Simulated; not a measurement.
# Calculations on SiH5

## 1. Relaxation

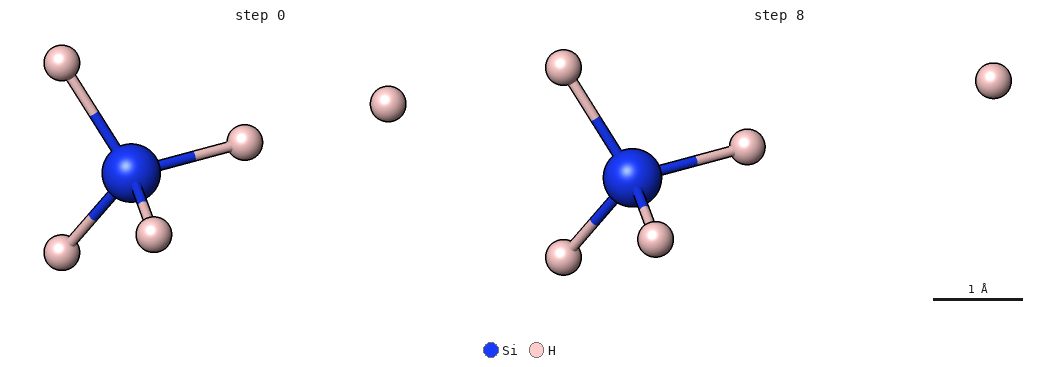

The structure of SiH5 (multiplicity 2) before (left) and after (right) a relaxation, at one scale.

The picture is a ball-and-stick view, seen at a tilt.

The run was meant to prepare an end point of a later path (reaction) calculation, from a guessed geometry; whether the relaxed structure still is that end point isn't judged here.

Level of theory: UKS PBE0/def2-SVP. (collinear spin; force threshold 0.03 eV/Å; at most 50 steps)

Q: Describe what moved and what it gained.

A: Over 8 geometry steps the energy falls by 1.18 kcal/mol. The largest force component goes from 0.51 to 0.0039 eV/Å. An H atom moves most after the best rigid fit: 1.12 Å. Largest moves by element: H 1.12 Å, Si 0.23 Å. Among the contacts that change: H–Si 1.476 → 1.493 Å. The run took 10 s on 1 thread of Arm Neoverse V1 (shared host), peak memory 0.096 GiB.

## 2. Relaxation

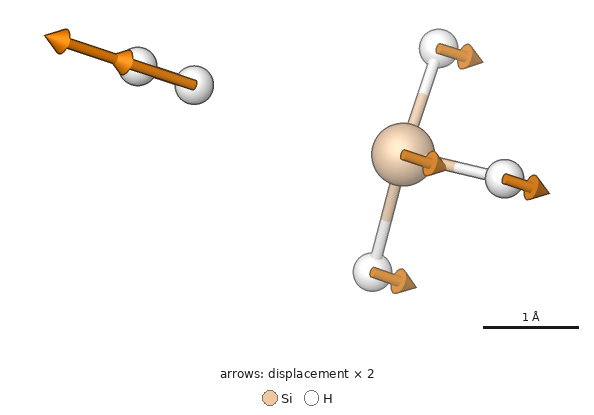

A relaxation of SiH5 (multiplicity 2). The starting structure is drawn; orange arrows show the displacements, 2 times their true length. The two geometries are superimposed by the best rigid fit.

Style: ball-and-stick. Shown at a tilt.

The run was meant to prepare an end point of a later path (reaction) calculation, from a guessed geometry; whether the relaxed structure still is that end point isn't judged here.

All numbers below come from UKS PBE0/def2-SVP. Settings: collinear spin; force threshold 0.03 eV/Å; at most 50 steps.

### Which element moves most?

Hydrogen: up to 0.60 Å, against 0.29 Å for silicon.

### What did the optimiser do to the structure, and how much energy did it gain?

After 5 geometry steps the energy has fallen by 2.01 kcal/mol. The largest force component goes from 1.9 to 0.0076 eV/Å. An H atom moves most after the best rigid fit: 0.60 Å. Largest moves by element: H 0.60 Å, Si 0.29 Å. Some distances before and after: H–H 0.721 → 0.762 Å. Cost: 6.6 s on 1 thread of Arm Neoverse V1, with other jobs on the host, peak memory 0.097 GiB.

Limits of the set-up: the start holds two separate molecules, 2.7 Å apart at their closest, whose relative position is a soft coordinate and is computed without a dispersion correction.

## 3. Path

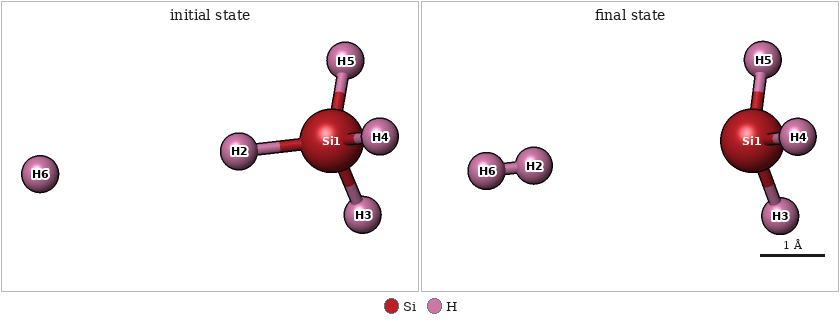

The two relaxed end points of a path for SiH₅ (multiplicity 2), made up at the start of SiH4 and H. Style: ball-and-stick. Shown at a tilt.

The calculation used an electronic-structure code, UKS PBE0/def2-SVP.

Set-up: 7 movable images; climbing image; force threshold 0.03 eV/Å; iteration limit 60.

Start:
```xyz
6

Si    0.0003    0.0000   -0.2953
H     0.0001    0.0000    1.1975
H     1.4076    0.0000   -0.7928
H    -0.7032    1.2187   -0.7931
H    -0.7032   -1.2187   -0.7931
H    -0.0001    0.0000    4.3982
```

End:
```xyz
6

Si    0.0006    0.0000   -0.5892
H     0.0001    0.0000    2.9298
H     1.4254    0.0000   -1.0375
H    -0.7121    1.2340   -1.0366
H    -0.7121   -1.2340   -1.0366
H    -0.0005    0.0000    3.6916
```

Question: What barrier does the band find between them, and by what path?

Answer: Forward barrier 2.3 kcal/mol, backward barrier 13.4 kcal/mol, with image 3 at the top; the reaction energy is −11.2 kcal/mol. A hydrogen atom shifts from one atom to another. Breaking: Si1–H2 (1.49 → 1.56 at the top → 3.52 Å). Forming: H2–H6 (3.20 → 1.33 at the top → 0.76 Å). The band converged in 7 iterations. The largest component of the band force went from 2.5 to 0.028 eV/Å. The climbing image converged on the top of the path. Its vibrational analysis gives one imaginary mode (663i cm⁻¹), as a transition state must have.

Energies of the converged images:

| image | path (Å) | E (kcal/mol) |
| --- | --- | --- |
| 0 | 0.00 | 0.0 |
| 1 | 0.56 | 0.1 |
| 2 | 1.11 | 0.8 |
| 3 | 1.67 | 2.3 |
| 4 | 2.09 | -5.7 |
| 5 | 2.52 | -9.0 |
| 6 | 2.94 | -10.5 |
| 7 | 3.37 | -11.1 |
| 8 | 3.79 | -11.2 |

The geometry at the top of the path:

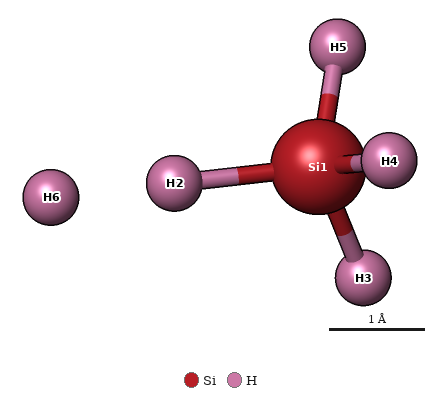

Limits of the set-up: the start holds two separate molecules, 3.2 Å apart at their closest, whose relative position is a soft coordinate and is computed without a dispersion correction.

The run took 56 s on 1 thread of Arm Neoverse V1, with other jobs on the host, peak memory 0.1 GiB.
